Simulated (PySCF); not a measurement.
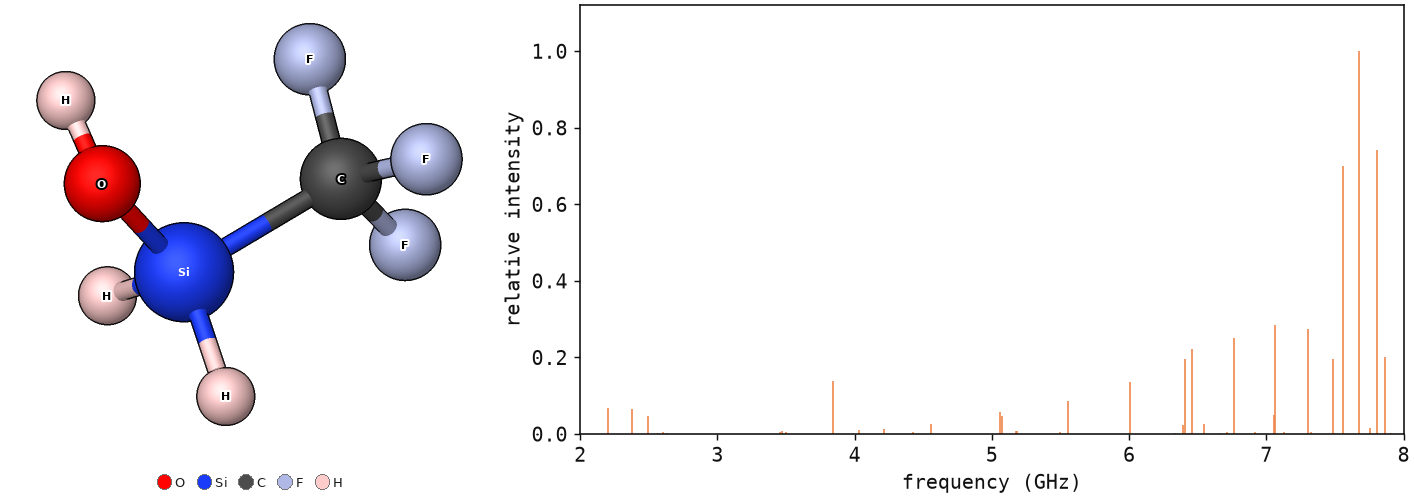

CH₃F₃OSi, SMILES O[SiH2]C(F)(F)F. Simulated rotational absorption lines between 2 and 8 GHz at 3 K: rigid rotor with the equilibrium constants and dipole of one optimised conformer (PBE0-D3(BJ)/def2-SVP, PySCF), commonest isotopes; no centrifugal distortion, hyperfine structure, internal rotation or nuclear-spin weights; lines within 1 MHz of each other are summed.

**What are the rotational constants, and what kind of rotor is it?**

Rotational constants A, B, C = 4.479, 1.983, 1.859 GHz; Ray's κ = −0.91, a near-prolate asymmetric top.

**Assign the strongest lines, as J(Ka,Kc).**

| GHz | upper | lower | type | relative intensity |
| --- | --- | --- | --- | --- |
| 7.68 | 2(0,2) | 1(0,1) | a | 1.00 |
| 7.81 | 2(1,1) | 1(1,0) | a | 0.74 |
| 7.56 | 2(1,2) | 1(1,1) | a | 0.70 |
| 7.06 | 4(2,3) | 4(1,3) | c | 0.29 |
| 7.31 | 3(2,2) | 3(1,2) | c | 0.27 |
| 6.76 | 5(2,4) | 5(1,4) | c | 0.25 |

Note: coarse grid, loose stop and no frequency check, small forces are noise and the end may be a saddle.

Cost: the PBE0-D3(BJ)/def2-SVP geometry optimisation behind this (9 atoms in its input) took 70 s of wall time on one thread of Arm Neoverse N1, with a peak memory of 0.42 GiB. The host was shared with other jobs.
